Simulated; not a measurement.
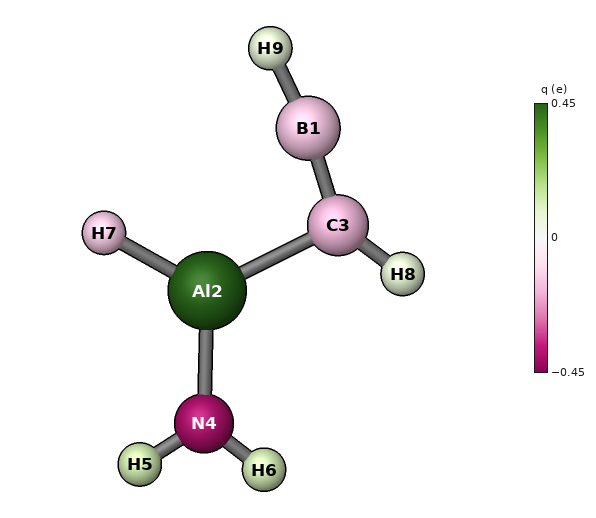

Atoms are coloured by their Mulliken charges. The computed structure is the end point of a PBE-D4/def2-SVP optimisation. No frequency run is at hand to confirm it as a minimum. Method: RKS PBE-D4/def2-SVP.

Question: Which atom carries the highest charge (most positive or least negative)?

Answer: Al2 (0.45 e).

Question: And the lowest?

Answer: N4 (−0.40 e).

Give the Mulliken charges atom by atom.

| atom | value (e) |
| --- | --- |
| B1 | −0.14 |
| Al2 | 0.45 |
| C3 | −0.17 |
| N4 | −0.40 |
| H5 | 0.13 |
| H6 | 0.12 |
| H7 | −0.13 |
| H8 | 0.08 |
| H9 | 0.07 |

Mulliken values depend strongly on the basis set and can even reverse the polarity of a bond.

The run behind this (9 atoms in its input) took 9.5 s of wall time on 2 threads of AMD EPYC 9R45. The host was shared, so the time is rough. The program was a development build.
